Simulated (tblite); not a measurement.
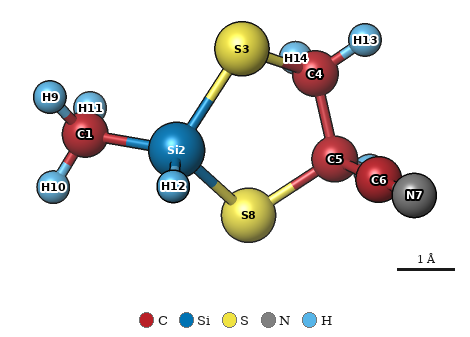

Figure 1. The input geometry (ball-and-stick view, seen at a tilt; atoms are numbered from 1 in the order of the input).

C$_{4}$H$_{7}$NS$_{2}$Si: geometry relaxation

C$_{4}$H$_{7}$NS$_{2}$Si, computed with GFN2-xTB geometry optimisation, gas phase (tblite 0.8.0).

It belongs to a series of runs on one base structure; here: constitutional isomer.

Log:
```
step      E/eV     max force
  0    -633.31408    2.755
  1    -633.28936    7.428
  2    -633.42973    1.317
  3    -633.45169    0.524
  4    -633.45814    0.282
  5    -633.46637    0.388
  6    -633.46990    0.260
  7    -633.47268    0.119
  8    -633.47458    0.158
  9    -633.47669    0.187
 10    -633.47871    0.148
 11    -633.48066    0.115
 12    -633.48235    0.130
 13    -633.48359    0.101
 14    -633.48435    0.067
 15    -633.48490    0.063
 16    -633.48554    0.087
 17    -633.48646    0.124
 18    -633.48756    0.139
 19    -633.48857    0.097
 20    -633.48943    0.077
 21    -633.49035    0.095
 22    -633.49156    0.106
 23    -633.49280    0.092
 24    -633.49361    0.079
 25    -633.49406    0.068
 26    -633.49443    0.053
 27    -633.49479    0.056
 28    -633.49508    0.046
 29    -633.49530    0.058
 30    -633.49551    0.056
 31    -633.49577    0.046
 32    -633.49601    0.036
 33    -633.49619    0.035
 34    -633.49632    0.033
 35    -633.49646    0.039
 36    -633.49662    0.040
 37    -633.49681    0.034
 38    -633.49701    0.033
 39    -633.49722    0.040
 40    -633.49744    0.053
 41    -633.49763    0.042
 42    -633.49777    0.037
 43    -633.49789    0.036
 44    -633.49804    0.041
 45    -633.49824    0.053
 46    -633.49847    0.047
 47    -633.49868    0.045
 48    -633.49884    0.048
 49    -633.49897    0.035
 50    -633.49908    0.036
 51    -633.49919    0.026
 52    -633.49929    0.036
 53    -633.49944    0.049
 54    -633.49964    0.059
 55    -633.49988    0.052
 56    -633.50008    0.034
 57    -633.50022    0.031
 58    -633.50037    0.034
 59    -633.50055    0.042
 60    -633.50075    0.039
 61    -633.50089    0.028
 62    -633.50097    0.025
 63    -633.50102    0.029
 64    -633.50108    0.032
 65    -633.50114    0.027
 66    -633.50118    0.014
 67    -633.50121    0.011
 68    -633.50123    0.021
 69    -633.50127    0.030
 70    -633.50132    0.034
 71    -633.50137    0.023
 72    -633.50142    0.021
 73    -633.50148    0.024
 74    -633.50156    0.033
 75    -633.50169    0.068
 76    -633.50186    0.050
 77    -633.50201    0.052
 78    -633.50211    0.023
 79    -633.50216    0.013
 80    -633.50218    0.013
 81    -633.50219    0.009
```

Trajectory as extended XYZ (Å, eV, eV/Å), 7 of the 82 frames kept, from step=0 to step=81:
```
15
Properties=species:S:1:pos:R:3:forces:R:3 step=0 energy=-633.31408
C    -2.7270   -0.1591    0.2042   -2.0920  -0.3230  -0.5970
Si   -1.0463    0.0236    0.8696    1.5120   0.1810   1.2750
S    -0.0141    1.6630   -0.0356    0.2490   0.3810  -0.0990
C     1.2322    0.7254   -0.9877    0.0120  -0.5770   0.2930
C     1.6812   -0.5708   -0.2612    0.3560   0.9190   0.1460
C     2.5569   -0.2788    0.8789    0.9500   0.3220   1.3890
N     3.2638   -0.0459    1.7745   -1.7180  -0.5450  -2.0840
S     0.2183   -1.5748    0.1959    0.2380  -0.3280   0.0380
H    -3.3568    0.6985    0.4715    0.2120  -0.2220  -0.0780
H    -3.2346   -1.0525    0.5999    0.2290   0.3240  -0.1730
H    -2.7381   -0.2359   -0.8887   -0.0310  -0.0080   0.1800
H    -0.9756    0.1243    2.3545    0.0600  -0.0070  -0.5750
H     2.0804    1.3811   -1.1595    0.0860   0.1180   0.1300
H     0.8003    0.4712   -1.9576   -0.0670  -0.0660   0.0890
H     2.2549   -1.1612   -0.9805    0.0040  -0.1690   0.0650
15
Properties=species:S:1:pos:R:3:forces:R:3 step=14 energy=-633.48435
C    -2.7593   -0.1702    0.1875    0.0090   0.0020   0.0080
Si   -1.0095    0.0295    0.8782    0.0540  -0.0020  -0.0070
S     0.0505    1.6922    0.0077   -0.0170   0.0160   0.0050
C     1.2338    0.7173   -0.9853   -0.0090   0.0430   0.0040
C     1.6925   -0.5521   -0.2852   -0.0380  -0.0180  -0.0030
C     2.5183   -0.2731    0.8599   -0.0440  -0.0090  -0.0190
N     3.1656   -0.0561    1.7757   -0.0070   0.0170   0.0640
S     0.2630   -1.5958    0.2374    0.0020   0.0010  -0.0650
H    -3.3623    0.6891    0.4656    0.0060  -0.0170  -0.0110
H    -3.2370   -1.0577    0.5912    0.0240   0.0090  -0.0060
H    -2.7685   -0.2482   -0.8985    0.0110  -0.0010   0.0310
H    -0.8987    0.1494    2.3219   -0.0160   0.0090   0.0310
H     2.0825    1.3794   -1.1558    0.0430   0.0000  -0.0410
H     0.7634    0.4809   -1.9400   -0.0190  -0.0330   0.0210
H     2.2613   -1.1766   -0.9820    0.0020  -0.0140  -0.0120
15
Properties=species:S:1:pos:R:3:forces:R:3 step=27 energy=-633.49479
C    -2.7275   -0.1714    0.1979    0.0340   0.0140   0.0150
Si   -0.9771    0.0473    0.8806   -0.0140  -0.0250   0.0260
S     0.0986    1.7127    0.0339   -0.0140  -0.0040  -0.0190
C     1.2311    0.7199   -0.9994    0.0160  -0.0160  -0.0160
C     1.6846   -0.5543   -0.3026    0.0380   0.0410  -0.0070
C     2.4570   -0.2772    0.8801    0.0090   0.0190   0.0380
N     3.0401   -0.0515    1.8371   -0.0360  -0.0210  -0.0290
S     0.2388   -1.5913    0.1641   -0.0220  -0.0220   0.0180
H    -3.3449    0.6776    0.4720   -0.0130  -0.0040  -0.0100
H    -3.1856   -1.0668    0.6067    0.0070   0.0140  -0.0040
H    -2.7327   -0.2587   -0.8868   -0.0130   0.0100   0.0070
H    -0.8674    0.1573    2.3270    0.0180  -0.0230  -0.0170
H     2.0867    1.3608   -1.2162   -0.0130  -0.0040  -0.0110
H     0.7148    0.4705   -1.9269    0.0110   0.0190  -0.0110
H     2.2791   -1.1670   -0.9891   -0.0080   0.0000   0.0180
15
Properties=species:S:1:pos:R:3:forces:R:3 step=40 energy=-633.49744
C    -2.7182   -0.1648    0.2085   -0.0020   0.0050   0.0040
Si   -0.9661    0.0431    0.8840    0.0350  -0.0010  -0.0170
S     0.0861    1.7117    0.0075   -0.0010  -0.0270   0.0020
C     1.2298    0.7195   -1.0174    0.0000  -0.0070   0.0120
C     1.6867   -0.5449   -0.3083   -0.0340  -0.0370   0.0160
C     2.4263   -0.2688    0.8946   -0.0050   0.0070  -0.0190
N     2.9737   -0.0589    1.8755    0.0060   0.0100   0.0160
S     0.2401   -1.5930    0.1475    0.0140  -0.0060  -0.0240
H    -3.3354    0.6836    0.4842   -0.0050   0.0010   0.0040
H    -3.1770   -1.0614    0.6129   -0.0070   0.0060  -0.0060
H    -2.7222   -0.2460   -0.8769   -0.0180   0.0010   0.0110
H    -0.8210    0.1242    2.3282    0.0000   0.0150  -0.0020
H     2.0827    1.3619   -1.2377   -0.0070   0.0170   0.0010
H     0.7167    0.4632   -1.9448    0.0140   0.0010  -0.0030
H     2.2934   -1.1614   -0.9795    0.0110   0.0140   0.0040
15
Properties=species:S:1:pos:R:3:forces:R:3 step=54 energy=-633.49964
C    -2.7236   -0.1608    0.2260   -0.0090   0.0040   0.0030
Si   -0.9554    0.0166    0.8663   -0.0190  -0.0120  -0.0050
S     0.0608    1.6923   -0.0286    0.0470   0.0200  -0.0290
C     1.2379    0.7133   -1.0287    0.0010   0.0130  -0.0010
C     1.6917   -0.5470   -0.3099    0.0240   0.0200  -0.0030
C     2.3969   -0.2587    0.9108    0.0060   0.0080   0.0340
N     2.9175   -0.0384    1.9042   -0.0130   0.0010  -0.0190
S     0.2460   -1.6088    0.0991   -0.0250  -0.0230   0.0150
H    -3.3153    0.6978    0.5256   -0.0080  -0.0030   0.0090
H    -3.1959   -1.0516    0.6269    0.0070   0.0000  -0.0010
H    -2.7525   -0.2231   -0.8602   -0.0100  -0.0120   0.0090
H    -0.7775    0.1070    2.3068   -0.0060  -0.0160   0.0000
H     2.0861    1.3683   -1.2302    0.0010  -0.0020   0.0010
H     0.7484    0.4519   -1.9676    0.0120   0.0030   0.0040
H     2.3305   -1.1508   -0.9622   -0.0070  -0.0030  -0.0180
15
Properties=species:S:1:pos:R:3:forces:R:3 step=68 energy=-633.50123
C    -2.7366   -0.1576    0.2435    0.0010   0.0010   0.0030
Si   -0.9520    0.0106    0.8381   -0.0010   0.0130   0.0010
S     0.0664    1.6885   -0.0587   -0.0110  -0.0020  -0.0020
C     1.2597    0.7125   -1.0401    0.0090  -0.0050  -0.0050
C     1.7006   -0.5479   -0.3136   -0.0030  -0.0010  -0.0030
C     2.3724   -0.2510    0.9237   -0.0120  -0.0110  -0.0130
N     2.8612   -0.0141    1.9291    0.0110  -0.0030   0.0160
S     0.2449   -1.6128    0.0606    0.0020  -0.0010  -0.0030
H    -3.3172    0.6991    0.5690   -0.0010  -0.0010   0.0050
H    -3.1956   -1.0499    0.6560    0.0020  -0.0040  -0.0050
H    -2.8029   -0.2140   -0.8408    0.0010  -0.0090   0.0030
H    -0.7592    0.0767    2.2788    0.0020   0.0090  -0.0030
H     2.1116    1.3669   -1.2261    0.0030   0.0060   0.0040
H     0.7884    0.4509   -1.9880   -0.0010   0.0060  -0.0030
H     2.3540   -1.1497   -0.9533   -0.0020   0.0000   0.0050
15
Properties=species:S:1:pos:R:3:forces:R:3 step=81 energy=-633.50219
C    -2.7452   -0.1658    0.2599   -0.0020   0.0010   0.0000
Si   -0.9523    0.0261    0.8192    0.0000  -0.0040   0.0010
S     0.0545    1.6960   -0.1025    0.0060  -0.0050  -0.0040
C     1.2785    0.7193   -1.0471   -0.0060   0.0060  -0.0020
C     1.6976   -0.5463   -0.3159   -0.0020   0.0050  -0.0040
C     2.3529   -0.2632    0.9333    0.0010   0.0010  -0.0050
N     2.8310   -0.0413    1.9474    0.0010   0.0000   0.0070
S     0.2310   -1.6030    0.0337   -0.0010   0.0000   0.0010
H    -3.3328    0.6811    0.5981    0.0010   0.0010   0.0010
H    -3.1810   -1.0659    0.6808    0.0010   0.0010  -0.0030
H    -2.8320   -0.2240   -0.8228    0.0000  -0.0020   0.0030
H    -0.7339    0.1067    2.2556   -0.0030   0.0020   0.0040
H     2.1357    1.3748   -1.2046    0.0010  -0.0050   0.0040
H     0.8347    0.4641   -2.0099    0.0030  -0.0010   0.0000
H     2.3571   -1.1505   -0.9470    0.0010   0.0010  -0.0030
```

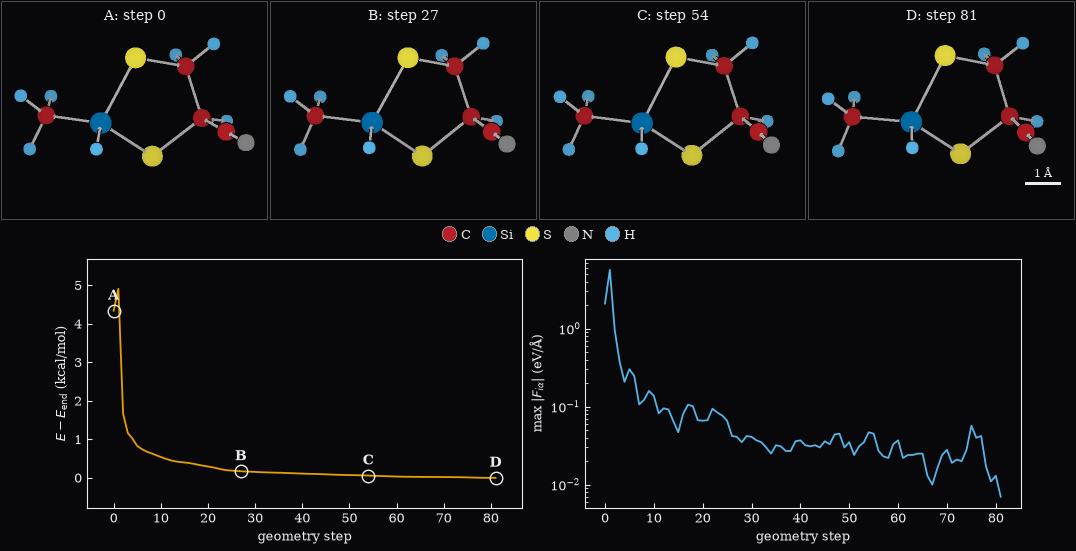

Figure 2. Frames of the relaxation (ball-and-stick view, seen at a tilt) above the curves, on which the letters mark them (steps are counted from 0).

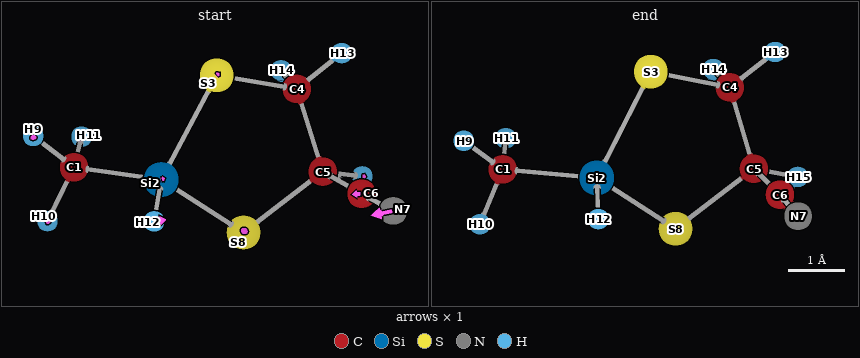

Figure 3. Before (left) and after (right) the relaxation, at one scale (ball-and-stick view, seen at a tilt). The pink arrows give the displacements, at true length. The energy falls by 4.34 kcal/mol in 81 geometry steps. Largest force component: 2.1 eV/Å at the start, 0.007 eV/Å at the end. The largest move after the best rigid fit is that of N7, 0.47 Å. By element the largest moves are N 0.47 Å, H 0.26 Å, C 0.21 Å, S 0.17 Å, Si 0.11 Å. Among the contacts that change: C1–Si2 1.817 → 1.888 Å, Si2–H12 1.490 → 1.455 Å, C4–C5 1.552 → 1.521 Å, C5–C6 1.467 → 1.439 Å. Among the angles that change: C6–C5–S8 113.1° → 108.1°, Si2–S8–C5 98.1° → 94.2°, C4–C5–H15 107.1° → 110.4°. (Atoms are counted from 1 in the order of the input.)

This output came from the following input.

Input:
```
{"job": {"kind": "relax", "xc": "GFN2-xTB", "basis": "xTB"}, "charge": 0, "multiplicity": 1}
C     -2.727000    -0.159100     0.204200
Si    -1.046300     0.023600     0.869600
S     -0.014100     1.663000    -0.035600
C      1.232200     0.725400    -0.987700
C      1.681200    -0.570800    -0.261200
C      2.556900    -0.278800     0.878900
N      3.263800    -0.045900     1.774500
S      0.218300    -1.574800     0.195900
H     -3.356800     0.698500     0.471500
H     -3.234600    -1.052500     0.599900
H     -2.738100    -0.235900    -0.888700
H     -0.975600     0.124300     2.354500
H      2.080400     1.381100    -1.159500
H      0.800300     0.471200    -1.957600
H      2.254900    -1.161200    -0.980500
```

The first line tells a small driver script what to run in tblite; the rest is the geometry in Å.

Run as:
```bash
OMP_NUM_THREADS=1 python <driver script> task.json out
```

Summary:

```tsv
quantity	value
outcome	converged
total energy	−633.5022 eV
hardware	1 CPU thread, shared host
wall time	2.4 s
peak memory	0.18 GiB
```

Hardware used: one thread of Intel Xeon at 2.5 GHz. The machine was shared with other jobs.
